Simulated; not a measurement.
## 1T-ZnBr2 bilayer (AA) in a perpendicular field

Aim: how the 1T-ZnBr2 bilayer (AA) screens a field along its normal, and what the field does to its bands. A positive field points along +c.

Calculated with an electronic-structure code; plane-wave DFT, PBE-D3(BJ), built-in PAW.

## Step 1: Set-up

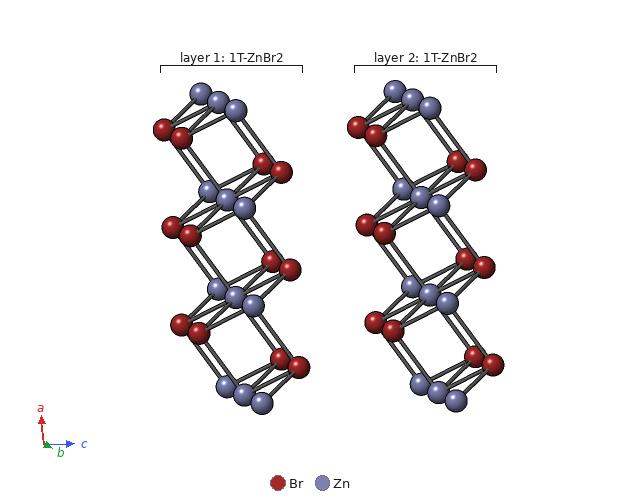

Start, viewed from the side, with the c axis across the page; bromine red, zinc blue. 3×2×1 cells are drawn. Some periodic images of atoms are drawn too.

The cell holds 6 atoms: 4 Br and 2 Zn. Its edges and angles: a = 3.315 Å, b = 3.315 Å, c = 48.753 Å, α = 90.0°, β = 90.0°, γ = 120.0°. Regions: layer 1: 1T-ZnBr2, 3 atoms (2 Br and 1 Zn); layer 2: 1T-ZnBr2, 3 atoms (2 Br and 1 Zn). Vacuum lies along c.

## Step 2: Relaxing the slab

The starting cell is a guess, so the in-plane lattice and the atoms are relaxed first, with the slab cut off from its images along the normal.

input.yaml

```yaml
crystal:
  lattice:
    - [3.314594, 0.0, 0.0]
    - [-1.657297, 2.8705226072, 0.0]
    - [0.0, 0.0, 48.753265544]
  atoms:
    - { symbol: Br, position: [0.6666666667, 0.3333333333, 0.4092033585] }
    - { symbol: Zn, position: [0.0, 0.0, 0.438192522] }
    - { symbol: Br, position: [0.3333333333, 0.6666666667, 0.4671816855] }
    - { symbol: Br, position: [0.6666666667, 0.3333333333, 0.5328183145] }
    - { symbol: Zn, position: [0.0, 0.0, 0.561807478] }
    - { symbol: Br, position: [0.3333333333, 0.6666666667, 0.5907966415] }
  periodic: [true, true, false]
kpoints:
  mp_grid: { grid: [12, 12, 1] }
hamiltonian:
  xc: pbe
  dispersion: d3bj
scf:
  occupations: { method: fermi_dirac, width: 0.05 }
  convergence: { dr2_threshold: 1.0e-09 }
relax:
  f_tol: 0.004
  max_steps: 90
  cell: {}
output:
  write_potential: true
  write_density: true
  volumetric_format: npy
```

On the command line:

```
dft run input.yaml --threads 4 --pin off --max-ram 8192MiB --backend cpu --events-out ev --progress --plain --runs-dir out
```

Numbers of over 12 decimals in the logs are rounded to 6 here.

The log of the run:

```text
Warning: relax.cell: scf.convergence.dr2_threshold = 1e-9 eV is looser than the 1.68802191733e-10 eV advised for a relaxation that steers and ends on the stress (1e-10 eV for each atom of the cell: 6, times the square of relax.cell.stress_2d_tol = 0.05 N/m over 18.9 Å (the atoms' height at the walk's start and 5 Å past either face), 2.652e-2 GPa, over a crystal's default 0.05). What an SCF threshold leaves in a stress goes as its square root, and in the free energy as the threshold itself, and one threshold admits the most on a small cell: [figures from the program's tests cut] Set scf.convergence.dr2_threshold to 1.68802191733e-10 eV or tighter. [rest of the remark cut]
Engine: dft, x86_64-unknown-linux-gnu
Pseudopotentials: kind: paw
Pseudopotential: Br, paw, valence charge 7, recommended cutoff 420 eV (normal), Br.paw
Pseudopotential: Zn, paw, valence charge 12, recommended cutoff 420 eV (normal), Zn.paw
Functional definition: PBE
  parameter kappa = 0.804
  parameter beta = 0.066725
  exchange = pbe_x(kappa = kappa, mu = beta*pi^2/3)
  correlation = pbe_c(beta = beta)
Crystal: 6 atoms, lattice volume = 463.869 Å³
Basis set: ecut = 420 eV, 9211 PW (Γ), exchange–correlation on 48×48×720 points (8 copies of the dense FFT grid, shifted against one another)
Bands: 32, of which v1, the nominal top of the filled ones, is band 26 counted from 1 (25 counted from 0)
Symmetry: 12 space group operations
Space group: P-3m1 (ITA 164), of the structure as read, at distance tolerance 7.7e-5 Å
k-points: 19 of 144
Non-local potential: Br, projectors of the file, l = 0: 2, l = 1: 2, l = 2: 2
Non-local potential: Zn, projectors of the file, l = 0: 2, l = 1: 2, l = 2: 3, l = 3: 1
PAW form: soft (Blöchl's): semilocal exchange-correlation on the pseudo side does not see the compensation charge
PAW one-centre angular grid: Br, 110 points (default); XC on 64 Gauss nodes
PAW one-centre angular grid: Zn, 590 points (default); XC on 64 Gauss nodes
Initial density: superposition of atomic densities (neutral atoms: chi_scale 0, normalization atom), corrected by the library's trained network
Initial wavefunctions: pseudopotential atomic-orbital guess
Functional: x = pbe(κ = 0.804, μ = 0.219515), c = pbe(β = 0.066725)
SCF iter   1: F=—  HF=-17774.381942 eV  |F-HF|=—  |Δ(HF+E_count)|=         —  Δρ=1.20e-3  dr2=1.05e-2  ethr=1.77e-3  ⟨swp⟩=19.3  Hψ=5762  notcnv=0
preconditioner: auto → Resta (q_TF=auto, 1.894 Å⁻¹)  ε∞=2.0  [insulator: Δε(μ)=3.311 eV  Ē_g=12.207 eV  σ=0.050 eV  W_gap=1.00  n_scr=28 (ndim 8)  ℏωp=12.4 eV  f_vac=0.739  D(μ)=0.00/eV (n_scr^D=0)  ε∞_Penn≈2.0  vacuum switching on, ρ_ref=1.1e-2 e/Å³]
SCF iter   2: F=—  HF=-17774.383895 eV  |F-HF|=—  |Δ(HF+E_count)|=   1.95e-3  Δρ=4.13e-4  dr2=1.30e-3  ethr=2.01e-5  ⟨swp⟩=3.7  Hψ=1992  notcnv=0  defer=35
SCF iter   3: F=—  HF=-17774.383907 eV  |F-HF|=—  |Δ(HF+E_count)|=   1.23e-5  Δρ=3.05e-4  dr2=3.47e-4  ethr=2.50e-6  ⟨swp⟩=2.9  Hψ=1311  notcnv=0  defer=35
SCF iter   4: F=—  HF=-17774.384104 eV  |F-HF|=—  |Δ(HF+E_count)|=   1.97e-4  Δρ=1.18e-4  dr2=5.93e-5  ethr=6.67e-7  ⟨swp⟩=2.4  Hψ=1248  notcnv=0  defer=35
SCF iter   5: F=—  HF=-17774.384143 eV  |F-HF|=—  |Δ(HF+E_count)|=   3.90e-5  Δρ=5.21e-5  dr2=7.37e-6  ethr=1.14e-7  ⟨swp⟩=3.2  Hψ=1465  notcnv=0  defer=35
SCF iter   6: F=—  HF=-17774.384146 eV  |F-HF|=—  |Δ(HF+E_count)|=   3.05e-6  Δρ=9.01e-6  dr2=3.06e-7  ethr=1.42e-8  ⟨swp⟩=2.6  Hψ=1264  notcnv=0  defer=35
SCF iter   7: F=—  HF=-17774.384067 eV  |F-HF|=—  |Δ(HF+E_count)|=   7.92e-5  Δρ=5.49e-6  dr2=1.47e-7  ethr=5.89e-10  ⟨swp⟩=3.0  Hψ=1460  notcnv=0  defer=34
SCF iter   8: F=—  HF=-17774.384067 eV  |F-HF|=—  |Δ(HF+E_count)|=   3.34e-8  Δρ=1.02e-6  dr2=1.09e-8  ethr=2.83e-10  ⟨swp⟩=2.9  Hψ=1278  notcnv=0  defer=34
SCF iter   9: F=—  HF=-17774.384067 eV  |F-HF|=—  |Δ(HF+E_count)|=   6.88e-9  Δρ=7.63e-7  dr2=1.55e-9  ethr=2.10e-11  ⟨swp⟩=2.7  Hψ=1241  notcnv=0  defer=34
SCF iter  10: F=-17774.384067 eV  HF=-17774.384067 eV  |F-HF|=1.49e-10  |Δ(HF+E_count)|=   1.27e-9  Δρ=1.01e-7  dr2=3.57e-11  ethr=1.92e-12  ⟨swp⟩=11.7  Hψ=5588  notcnv=0
SCF 1 converged in 10 iterations: F = -17774.384067 eV  dr2 = 3.57e-11
  greatest PAW one-centre occupation: 0.990 electrons in one spin orbital (limit 2), on the Zn atom at site 4 (counted from 0), in its partial waves of l = 2
relax step   1: F+E_penalty+E_count = -17774.38406679 eV  Δ(F+E_penalty+E_count) = +0.000e0 eV  max|allowed force component| = 2.751e0 eV/Å  Δτ_max = 0.0000 Å  P = +36.546 N/m  Ω = 463.869 Å³  fix = [c, alpha, beta]  reactions: c +0.000 N/m  (10 SCF iters, accepted)
Crystal: 6 atoms, lattice volume = 510.139 Å³
Basis set: ecut = 420 eV, 9925 PW (Γ), exchange–correlation on 48×48×720 points (8 copies of the dense FFT grid, shifted against one another)
Initial density: handed on by an earlier stage of this run
Initial wavefunctions: those handed on with the density
iter 1 solved again at ethr=1.36e-4 eV; its pass at ethr=3.10e-3 eV (dr2=7.07e-2 eV) is discarded
SCF iter   1: F=—  HF=-17776.459971 eV  |F-HF|=—  |Δ(HF+E_count)|=         —  Δρ=2.73e-3  dr2=7.01e-2  ethr=1.36e-4  ⟨swp⟩=3.0  Hψ=5259  notcnv=0
preconditioner: auto → Resta (q_TF=auto, 1.865 Å⁻¹)  ε∞=2.1  [insulator: Δε(μ)=3.193 eV  Ē_g=11.536 eV  σ=0.050 eV  W_gap=1.00  n_scr=28 (ndim 8)  ℏωp=11.9 eV  f_vac=0.735  D(μ)=0.00/eV (n_scr^D=0)  ε∞_Penn≈2.1  vacuum switching on, ρ_ref=9.7e-3 e/Å³]
SCF iter   2: F=—  HF=-17776.445321 eV  |F-HF|=—  |Δ(HF+E_count)|=   1.46e-2  Δρ=1.34e-3  dr2=7.09e-3  ethr=1.35e-4  ⟨swp⟩=2.9  Hψ=961  notcnv=0
SCF iter   3: F=—  HF=-17776.446257 eV  |F-HF|=—  |Δ(HF+E_count)|=   9.36e-4  Δρ=4.84e-4  dr2=1.40e-3  ethr=1.36e-5  ⟨swp⟩=2.1  Hψ=1111  notcnv=0  defer=1
SCF iter   4: F=—  HF=-17776.446425 eV  |F-HF|=—  |Δ(HF+E_count)|=   1.68e-4  Δρ=2.83e-4  dr2=3.83e-4  ethr=2.69e-6  ⟨swp⟩=3.2  Hψ=1423  notcnv=0  defer=1
SCF iter   5: F=—  HF=-17776.446417 eV  |F-HF|=—  |Δ(HF+E_count)|=   8.70e-6  Δρ=6.33e-5  dr2=1.98e-5  ethr=7.36e-7  ⟨swp⟩=2.2  Hψ=1054  notcnv=0  defer=1
SCF iter   6: F=—  HF=-17776.446445 eV  |F-HF|=—  |Δ(HF+E_count)|=   2.84e-5  Δρ=2.04e-5  dr2=1.72e-6  ethr=3.80e-8  ⟨swp⟩=3.2  Hψ=1570  notcnv=0  defer=1
SCF iter   7: F=—  HF=-17776.446372 eV  |F-HF|=—  |Δ(HF+E_count)|=   7.29e-5  Δρ=5.44e-6  dr2=4.33e-7  ethr=3.31e-9  ⟨swp⟩=2.4  Hψ=1130  notcnv=0  defer=1
SCF iter   8: F=—  HF=-17776.446372 eV  |F-HF|=—  |Δ(HF+E_count)|=   8.10e-8  Δρ=2.14e-6  dr2=1.61e-8  ethr=8.33e-10  ⟨swp⟩=2.9  Hψ=1281  notcnv=0  defer=1
[...]
relax step   8: F+E_penalty+E_count = -17777.05467844 eV  Δ(F+E_penalty+E_count) = -2.978e-6 eV  max|allowed force component| = 5.017e-4 eV/Å  Δτ_max = 0.0012 Å  P = -0.003 N/m  Ω = 588.187 Å³  energy of the carried Pulay correction = -1.460e-2 eV  fix = [c, alpha, beta]  reactions: c -0.000 N/m  (5 SCF iters, accepted)
relax step   9: F+E_penalty+E_count = -17777.07710601 eV  Δ(F+E_penalty+E_count) = -2.243e-2 eV  max|allowed force component| = 4.205e-3 eV/Å  Δτ_max = 0.0000 Å  P = +0.343 N/m  Ω = 588.187 Å³  fix = [c, alpha, beta]  reactions: c +0.000 N/m  stress off target by 3.43e-1 N/m on what of the cell is left free  SCF on the basis re-selected at this cell (its energy is not comparable with the rows above)  (7 SCF iters)
relax step  10: F+E_penalty+E_count = -17777.07773222 eV  Δ(F+E_penalty+E_count) = -6.262e-4 eV  max|allowed force component| = 9.463e-4 eV/Å  Δτ_max = 0.0066 Å  P = +0.064 N/m  Ω = 591.258 Å³  energy of the carried Pulay correction = -2.131e-4 eV  fix = [c, alpha, beta]  reactions: c +0.000 N/m  (6 SCF iters, accepted)
relax step  11: F+E_penalty+E_count = -17777.07771938 eV  Δ(F+E_penalty+E_count) = +1.284e-5 eV  max|allowed force component| = 4.530e-4 eV/Å  Δτ_max = 0.0038 Å  P = -0.001 N/m  Ω = 592.008 Å³  energy of the carried Pulay correction = -2.653e-4 eV  fix = [c, alpha, beta]  reactions: c -0.000 N/m  (6 SCF iters, accepted)
Basis set: ecut = 420 eV, 11635 PW (Γ), exchange–correlation on 54×54×720 points (8 copies of the dense FFT grid, shifted against one another)
iter 1 solved again at ethr=5.26e-6 eV; its pass at ethr=3.10e-3 eV (dr2=2.74e-3 eV) is discarded
SCF iter   1: F=—  HF=-17777.075861 eV  |F-HF|=—  |Δ(HF+E_count)|=         —  Δρ=6.07e-5  dr2=4.79e-7  ethr=5.26e-6  ⟨swp⟩=4.1  Hψ=7246  notcnv=0
eigensolver tolerance schedule: the retry pair's looser diagonalisation over-reported the residual by 5707.79 of it (diagonalisation noise at an unbounded share of the residual, at the tolerance the schedule requests for it); recorded, not acted on — ethr = c·dr2/N_el stays at c = 1.0e-1
preconditioner: auto → Resta (q_TF=auto, 1.819 Å⁻¹)  ε∞=2.0  [insulator: Δε(μ)=3.399 eV  Ē_g=11.102 eV  σ=0.050 eV  W_gap=1.00  n_scr=28 (ndim 8)  ℏωp=11.0 eV  f_vac=0.733  D(μ)=0.00/eV (n_scr^D=0)  ε∞_Penn≈2.0  vacuum switching on, ρ_ref=8.9e-3 e/Å³]
SCF iter   2: F=—  HF=-17777.077201 eV  |F-HF|=—  |Δ(HF+E_count)|=   1.34e-3  Δρ=3.15e-5  dr2=3.37e-7  ethr=9.22e-10  ⟨swp⟩=5.5  Hψ=2599  notcnv=0
SCF iter   3: F=—  HF=-17777.077729 eV  |F-HF|=—  |Δ(HF+E_count)|=   5.28e-4  Δρ=1.36e-5  dr2=4.25e-8  ethr=6.49e-10  ⟨swp⟩=2.1  Hψ=1034  notcnv=0
SCF iter   4: F=—  HF=-17777.077972 eV  |F-HF|=—  |Δ(HF+E_count)|=   2.43e-4  Δρ=7.26e-7  dr2=1.87e-9  ethr=8.16e-11  ⟨swp⟩=3.1  Hψ=1495  notcnv=0
iter 5 met the thresholds in force, and the SCF goes on: an eigenvalue changes by 1.63 meV, over its tolerance of 1.06 meV (output.eigenvalues, Limitations)
SCF iter   5: F=-17777.077974 eV  HF=-17777.077973 eV  |F-HF|=8.36e-7  |Δ(HF+E_count)|=   9.34e-7  Δρ=2.56e-7  dr2=1.18e-10  ethr=1.92e-12  ⟨swp⟩=19.4  Hψ=6102  notcnv=0
SCF iter   6: F=-17777.077974 eV  HF=-17777.077974 eV  |F-HF|=7.08e-8  |Δ(HF+E_count)|=   7.65e-7  Δρ=4.70e-8  dr2=1.07e-11  ethr=1.00e-12  ⟨swp⟩=9.2  Hψ=4553  notcnv=0
SCF 12 converged in 6 iterations: F = -17777.077974 eV  dr2 = 1.07e-11
relax step  12: F+E_penalty+E_count = -17777.07797380 eV  Δ(F+E_penalty+E_count) = -2.544e-4 eV  max|allowed force component| = 4.509e-4 eV/Å  Δτ_max = 0.0000 Å  P = -0.002 N/m  Ω = 592.008 Å³  fix = [c, alpha, beta]  reactions: c -0.000 N/m  stress off target by 2.30e-3 N/m on what of the cell is left free  SCF on the basis re-selected at this cell (its energy is not comparable with the rows above)  (6 SCF iters)
basis re-selected at this cell: Δ(F+E_penalty+E_count) = -2.544e-4 eV, ΔP = -0.001 N/m vs the last step (what re-selecting the basis moved, of the pressure what is left beyond the Pulay correction that the steps carried, after the strain that the cell walked since its last selection, with what the two solves' SCF thresholds leave and, on support functions, any second-order correction that the steps lacked; it is no measure of the basis error at this ecutwfc). The dense FFT grid was sized anew with the basis: this SCF ran on 27×27×360 points, the steps before it on 25×25×360, so part of this shift can come from that change (see relax.cell in the input reference). [rest of the remark cut]
WARN: The input density's exchange-correlation potential varies sharply where the density is thin. Do not read a vacuum level from v_tot or v_xc, or from such a field of the output density. On a cell that repeats whose density bears no net charge and no dipole along the vacuum's axis use v_es (v_loc + v_h of the components); under efield.dipole_correction with no amplitude use v_es + v_field, which holds any external [...]
SCF converged after 6 iterations
an eigenvalue changed by more than its tolerance at an iteration that met the thresholds in force, so the SCF went on 1 time: the last check found none over its tolerance
Free energy (F): -17777.077974 eV
Harris-Foulkes:  -17777.077974 eV  (|F-HF|=7.08e-8)
Internal energy: -17777.077974 eV  (E = F + TS)
E sigma→0 (E₀):  -17777.077974 eV
Fermi energy:    -5.229614 eV
--- Per-component energies (eV) ---
  E_band       = -620.660182
  E_kinetic    = 794.113577
  E_local      = -173299.192430  (includes V_loc(G=0)·N_el)
  E_nonlocal   = 1518.627811
  E_hartree    = 85867.766586
  E_xc         = -1328.618652
  E_vxc        = -513.596787  (∫ρ·V_xc dr)
  E_paw        = -12651.802008  (= ΣΔE_a)
  E_vpaw       = -856.144774  (= ΣTr[D̂ρ^β])
  E_aug_tail   = -0.000784  (compensation charges beyond the density's cutoff)
  E_ewald      = 81323.457593
  E_disp       = -1.429666  (pairwise vdW)
  E_smearing   = -0.000000  (= −TS)
  E_closure    = 0.000000  (closes the sum)
  Σ components = -17777.077974   (vs F -17777.077974, Δ=0.00e0)
--- Forces (eV/Å), atoms counted from 1 ---
  atom   1  Br    -0.00000000     0.00000000     0.00039242
  atom   2  Zn     0.00000000    -0.00000000     0.00045091
  atom   3  Br     0.00000000    -0.00000000     0.00009147
  atom   4  Br    -0.00000000     0.00000000    -0.00009147
  atom   5  Zn     0.00000000     0.00000000    -0.00045091
  atom   6  Br    -0.00000000    -0.00000000    -0.00039242
  max |Σ_I F_I| component: 3.72e-17 eV/Å
--- 2D stress c σ (N/m, compression-positive) ---
       -0.002304      -0.000000       0.000000
        0.000000      -0.002304       0.000000
        0.000000       0.000000      -0.000000
  P = ½ c Tr σ = -0.0023 N/m
--- Band table (eV; the first three rows and the last of 19) ---
  k-point 0: bands = [... 22 lower, -7.0372, -7.0372, -6.9950, -6.9950, -3.5723, -2.9929, -1.4332 (-1.4332°), -1.4054 (-1.4054°), ... 2 higher]
  k-point 1: bands = [... 22 lower, -7.2471, -7.2044, -7.0225, -6.9717, -3.2636, -2.7989, -1.0998 (-1.0998°), -1.0729 (-1.0729°), ... 2 higher]
  k-point 2: bands = [... 22 lower, -7.6663, -7.3682, -7.0444, -6.9759, -2.7372, -2.5337, -0.6996 (-0.6996°), -0.5828 (-0.5828°), ... 2 higher]
  k-point 18: bands = [... 22 lower, -7.7883, -7.7883, -7.4563, -7.4563, -2.8789, -2.5493, 0.3778, 0.3778, ... 2 higher]
  ° read free of the cell's end (the report's vacuum.weakly_bound_levels)
--- Relaxed structure (10 steps of the walk, 10 accepted, 2 SCFs on fresh bases) ---
  F+E_penalty+E_count = -17777.07797380 eV   max|allowed force component| = 4.509e-4 eV/Å   (the final SCF, on the basis selected at the relaxed cell)
  cell:  # Å, volume = 592.0084 Å³
    - [3.744525, 0, 0]
    - [-1.872263, 3.242854, 0]
    - [0, 0, 48.753265544]
  atoms:
    - { symbol: Br, position: [0.666667, 0.333333, 0.405419] }
    - { symbol: Zn, position: [-4.088622628209693e-18, 0, 0.436024] }
    - { symbol: Br, position: [0.333333, 0.666667, 0.466529] }
    - { symbol: Br, position: [0.666667, 0.333333, 0.533471] }
    - { symbol: Zn, position: [4.088622628209701e-18, 0, 0.563976] }
    - { symbol: Br, position: [0.333333, 0.666667, 0.594581] }
```

Wall time 2.3 min (4 threads of AMD EPYC (Zen 3), shared host); peak memory 1.2 GiB.

The steps of the relaxation:

| step | energy less that of the first step (eV) | largest force component (eV/Å) | volume (Å³) |
| --- | --- | --- | --- |
| 1 | 0.0000 | 2.7508 | 463.87 |
| 2 | -2.0623 | 0.6366 | 510.14 |
| 3 | -2.5632 | 0.4211 | 558.02 |
| 4 | -2.6560 | 0.0761 | 586.31 |
| 5 | -2.6696 | 0.0203 | 589.13 |
| 6 | -2.6705 | 0.0040 | 588.42 |
| 7 | -2.6706 | 0.0045 | 588.17 |
| 8 | -2.6706 | 0.0005 | 588.19 |
| 9* | -2.6930 | 0.0042 | 588.19 |
| 10 | -2.6937 | 0.0009 | 591.26 |
| 11 | -2.6937 | 0.0005 | 592.01 |
| 12* | -2.6939 | 0.0005 | 592.01 |

Relaxation steps marked * repeat the geometry before them on a plane-wave basis chosen anew for their cell, so energy and pressure can jump there.

Forces are held to the 12 operations that the run works with; a distortion that breaks them can't arise in this run.

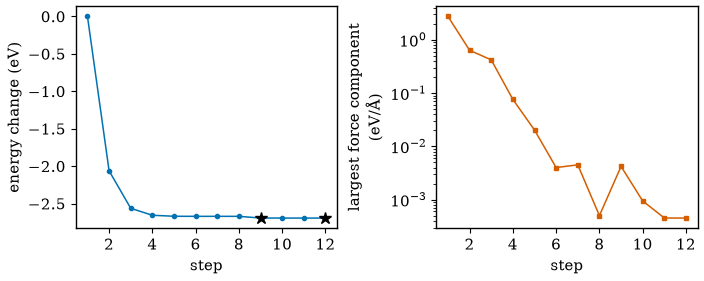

Energy and largest force along the relaxation. Stars mark steps on a basis chosen anew.

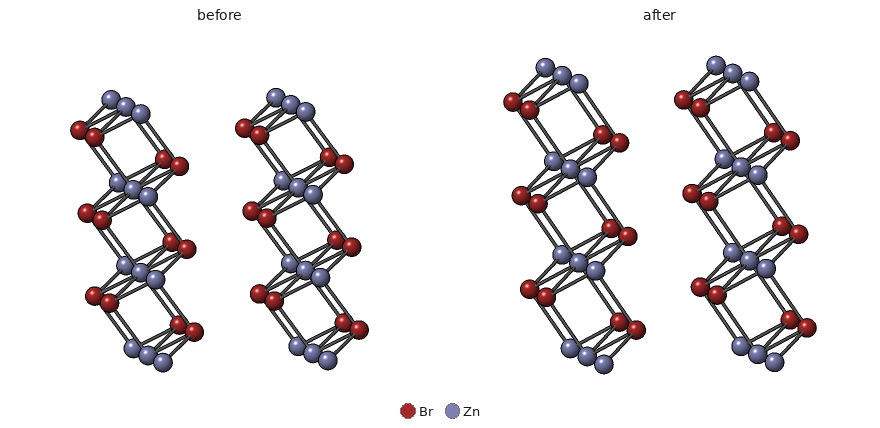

Before and after, at one scale.

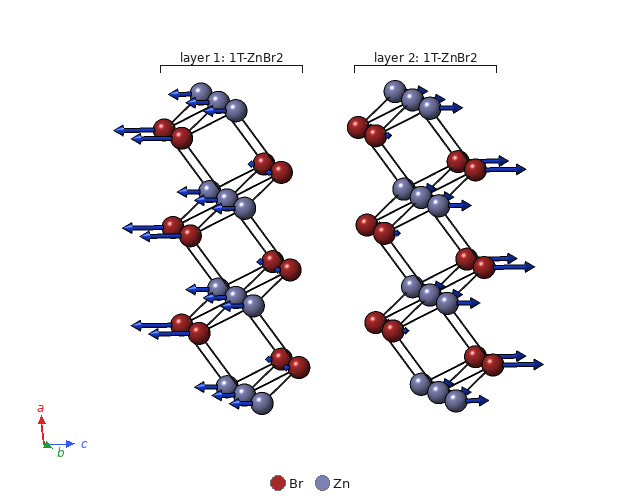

Displacements in the relaxation, exaggerated, measured against the changing cell; the longest in the cell stands for 0.18 Å. 3×2×1 cells are drawn. Some periodic images of atoms are drawn too.

| cell as run | before | after | change |
| --- | --- | --- | --- |
| a (Å) | 3.315 | 3.745 | +13.0 % |
| b (Å) | 3.315 | 3.745 | +13.0 % |

The atoms that moved most (Å, along periodic axes as changes of fractional coordinates times the final cell, across vacuum about the mean position):

| atom | dx | dy | dz | length |
| --- | --- | --- | --- | --- |
| Br1 | 0.000 | 0.000 | -0.185 | 0.185 |
| Br6 | 0.000 | 0.000 | 0.185 | 0.185 |
| Zn2 | 0.000 | 0.000 | -0.106 | 0.106 |
| Zn5 | 0.000 | 0.000 | 0.106 | 0.106 |
| Br4 | 0.000 | 0.000 | 0.032 | 0.032 |
| Br3 | 0.000 | 0.000 | -0.032 | 0.032 |

The relaxed structure:

```xyz
6
Lattice="3.7445 0.0000 0.0000 -1.8723 3.2429 0.0000 0.0000 0.0000 48.7533" Properties=species:S:1:pos:R:3
Br    1.8723    1.0810   19.7655
Zn    0.0000    0.0000   21.2576
Br    0.0000    2.1619   22.7448
Br    1.8723    1.0810   26.0084
Zn    0.0000    0.0000   27.4957
Br    0.0000    2.1619   28.9878
```

This step gave:

```
gap on the k-mesh : 3.399 eV
```

The lattice constant a goes from 3.315 to 3.745 Å.

(Continued in part 2 of 3.)

[Logs are printed without paths, hosts, clocks, repeated set-up lines and the standing remarks that a program may print on its own settings, such as how far it seeks lower states.]

[Hosts, paths, dates, database ids (printed as entryN), source tags and the programs' standing remarks are cut or masked in the printed files.]

[Maps of the electrostatic potential energy from the program leave out the sawtooth potential of an applied field or a dipole correction, so their vacuum need not be flat; planar profiles and work functions include it.]
